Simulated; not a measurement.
**AlN: 6 runs along one coordinate**

System: AlN (slab, 2 atoms in the cell).
Method: DFT PBE, scalar-relativistic, plane waves, PAW, PAW set soft_1, no spin polarisation.

The 6 runs differ only in the geometry, by a strain of the cell at fixed fractional positions. Against run 4, the strain is εxx = η and εyy = η.

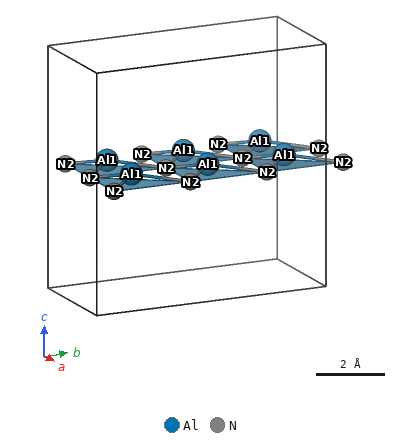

Figure 1. The structure of run 4 (polyhedral view of the 2 × 3 repeat of the cell, with the vacuum cut short, seen slightly off an axis; polyhedra are completed across the faces of the cell; atoms are numbered from 1 in the order of the input). An atom can appear more than once, as a periodic image.

**Input of run 4**
```yaml
crystal:
  lattice:
    - [3.132, 0.0, 0.0]
    - [-1.566, 2.7123915646, 0.0]
    - [0.0, 0.0, 28.0]
  atoms:
    - { symbol: Al, position: [0.3333333333, 0.6666666667, 0.5051071429] }
    - { symbol: "N", position: [0.6666666667, 0.3333333333, 0.4948928571] }
  periodic: [true, true, false]
basis:
  ecutwfc: 420
kpoints:
  mp_grid: { grid: [9, 9, 1] }
hamiltonian:
  xc: pbe
  pseudopotentials: { kind: paw, paw: { folder: soft_1 } }
scf:
  occupations: { method: gaussian, width: 0.02 }
output:
  forces: true
  stress: true
  eigenvalues: true
```

Command:
```bash
dft run input.yaml --threads 1 --pin off --max-ram 3072MiB --backend cpu --events-out ev --progress --plain --runs-dir out
```

Lattice vectors (Å) and fractional positions of run 4:
```
   3.132000    0.000000    0.000000
  -1.566000    2.712392    0.000000
   0.000000    0.000000   28.000000
Al  0.333333  0.666667  0.505107
N   0.666667  0.333333  0.494893
```

Run 5 differs from it as follows:
```diff
-    - [3.132, 0.0, 0.0]
-    - [-1.566, 2.7123915646, 0.0]
+    - [3.233, 0.0, 0.0]
+    - [-1.6165, 2.7998601304, 0.0]
```

**Results, with one run withheld**

```csv
run,strain parameter η (%),"free energy per atom, from the lowest run given (meV)",gap on the mesh (eV)
1,−6.4176,209.74,2.46
2,−4.7893,103.55,2.45
3,−1.5964,4.22,2.40
4,0.0000,0.00,2.35
5,3.2248,?,?
6,4.8212,127.70,2.08
```

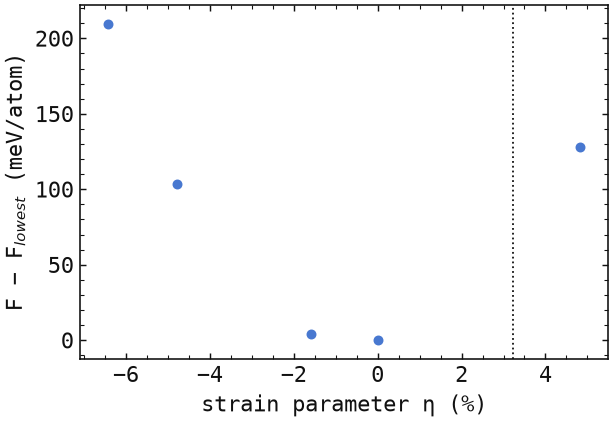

Figure 2. Free energy per atom of the runs given; the dotted line marks run 5.

Fit the runs given and predict run 5.

A cubic polynomial in the coordinate, fitted to the 5 runs given, misses them by at most 0.21 meV per atom. With x = η + 1.5964, it reads F = 4.0051 − 11.216 x + 5.7623 x² − 0.1576 x³ (meV per atom). At run 5 it gives 66.21 meV per atom, and the run itself gives 65.21. The fit has its minimum at η = −0.5809 %. The miss comes from the order of the polynomial or from scatter in that run; these data can't tell which. The gap on the mesh goes, without turning, from 2.46 eV in run 1 to 2.08 eV in run 6; run 5 has 2.19 eV. These are gaps of this functional on this mesh, which can miss the band edges; they aren't the measured gap.

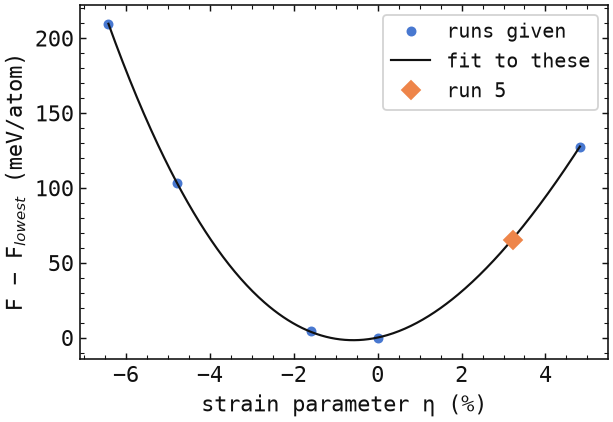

Figure 3. The fit and the withheld run.

**Output, shortened to warnings, some set-up lines, iterations and results (run 5)**
```
Basis set: ecut = 420 eV, 5025 PW (Γ), exchange–correlation on 48×48×384 points (8 copies of the dense FFT grid, shifted against one another)
Symmetry: 6 space group operations
k-points: 12 of 81 (time reversal used)
Initial density: superposition of atomic densities (neutral atoms: chi_scale 0, normalization atom)
[...]
SCF iter   1: F=—  HF=-926.341336 eV  |F-HF|=—  |Δ(HF+E_count)|=         —  Δρ=5.69e-2  dr2=1.29e1  ethr=3.10e-3  ⟨swp⟩=11.4  Hψ=1206  notcnv=0
SCF iter   2: F=—  HF=-925.171746 eV  |F-HF|=—  |Δ(HF+E_count)|=    1.17e0  Δρ=5.65e-2  dr2=1.36e1  ethr=3.10e-3  ⟨swp⟩=6.2  Hψ=487  notcnv=0
SCF iter   3: F=—  HF=-923.087120 eV  |F-HF|=—  |Δ(HF+E_count)|=    2.08e0  Δρ=1.14e-2  dr2=9.08e-1  ethr=3.10e-3  ⟨swp⟩=4.7  Hψ=419  notcnv=0
SCF iter   4: F=—  HF=-922.904315 eV  |F-HF|=—  |Δ(HF+E_count)|=   1.83e-1  Δρ=7.20e-3  dr2=1.53e-1  ethr=3.10e-3  ⟨swp⟩=3.3  Hψ=319  notcnv=0
SCF iter   5: F=—  HF=-922.890478 eV  |F-HF|=—  |Δ(HF+E_count)|=   1.38e-2  Δρ=2.57e-3  dr2=9.46e-2  ethr=1.91e-3  ⟨swp⟩=4.7  Hψ=375  notcnv=0
SCF iter   6: F=—  HF=-922.876112 eV  |F-HF|=—  |Δ(HF+E_count)|=   1.44e-2  Δρ=1.33e-3  dr2=2.67e-2  ethr=1.18e-3  ⟨swp⟩=2.6  Hψ=167  notcnv=0
SCF iter   7: F=—  HF=-922.871324 eV  |F-HF|=—  |Δ(HF+E_count)|=   4.79e-3  Δρ=3.14e-4  dr2=1.51e-3  ethr=3.34e-4  ⟨swp⟩=3.5  Hψ=210  notcnv=0
SCF iter   8: F=—  HF=-922.871176 eV  |F-HF|=—  |Δ(HF+E_count)|=   1.48e-4  Δρ=1.25e-4  dr2=1.43e-4  ethr=1.89e-5  ⟨swp⟩=3.0  Hψ=224  notcnv=0
SCF iter   9: F=—  HF=-922.871158 eV  |F-HF|=—  |Δ(HF+E_count)|=   1.86e-5  Δρ=5.89e-5  dr2=3.63e-5  ethr=1.79e-6  ⟨swp⟩=3.0  Hψ=161  notcnv=0
SCF iter  10: F=—  HF=-922.871120 eV  |F-HF|=—  |Δ(HF+E_count)|=   3.79e-5  Δρ=2.69e-5  dr2=6.09e-6  ethr=4.54e-7  ⟨swp⟩=1.5  Hψ=105  notcnv=0
SCF iter  11: F=—  HF=-922.871119 eV  |F-HF|=—  |Δ(HF+E_count)|=   6.18e-7  Δρ=9.07e-6  dr2=6.38e-7  ethr=7.61e-8  ⟨swp⟩=2.5  Hψ=142  notcnv=0
SCF iter  12: F=-922.871119 eV  HF=-922.871119 eV  |F-HF|=4.22e-8  |Δ(HF+E_count)|=   1.49e-7  Δρ=2.77e-6  dr2=4.89e-8  ethr=1.25e-9  ⟨swp⟩=8.0  Hψ=947  notcnv=0
SCF 1 converged in 12 iterations: F = -922.871119 eV  dr2 = 4.89e-8
SCF converged after 12 iterations
Free energy (F): -922.871119 eV
Harris-Foulkes:  -922.871119 eV  (|F-HF|=4.22e-8)
Internal energy: -922.871119 eV  (E = F + TS)
E sigma→0 (E₀):  -922.871119 eV
Fermi energy:    -4.342714 eV
--- Per-component energies (eV) ---
  E_band       = -80.263889
  E_kinetic    = 148.359010
  E_local      = -4320.112162  (includes V_loc(G=0)·N_el)
  E_nonlocal   = 44.463036
  E_hartree    = 2086.493339
  E_xc         = -95.886949
  E_vxc        = -102.693663  (∫ρ·V_xc dr)
  E_paw        = -597.062249  (= ΣΔE_a)
  E_vpaw       = -23.264710  (= ΣTr[D̂ρ^β])
  E_aug_tail   = 0.000863  (compensation charges beyond the density's cutoff)
  E_ewald      = 1810.873993
  E_smearing   = -0.000000  (= −TS)
  E_closure    = 0.000000  (closes the sum)
  Σ components = -922.871119   (vs F -922.871119, Δ=0.00e0)
--- Forces (eV/Å), atoms counted from 1 ---
  atom   1  Al     0.00000000     0.00000000    -1.76337557
  atom   2  N     -0.00000000    -0.00000000     1.76309328
  max |Σ_I F_I| component: 2.82e-4 eV/Å
--- 2D stress c σ (N/m, compression-positive) ---
       -6.118160      -0.000000       0.000000
       -0.000000      -6.118160       0.000000
        0.000000       0.000000       0.000000
  P = ½ c Tr σ = -6.1182 N/m
  ° read free of the cell's end (the report's vacuum.weakly_bound_levels)
```

Timing: 6 timed runs behind this (PBE single point; inputs of 2 atoms) needed 3.3 to 3.9 s of wall time each (median 3.7 s), on one thread of Arm Neoverse V2. The hosts were shared, so the times are rough. The program was a development build.
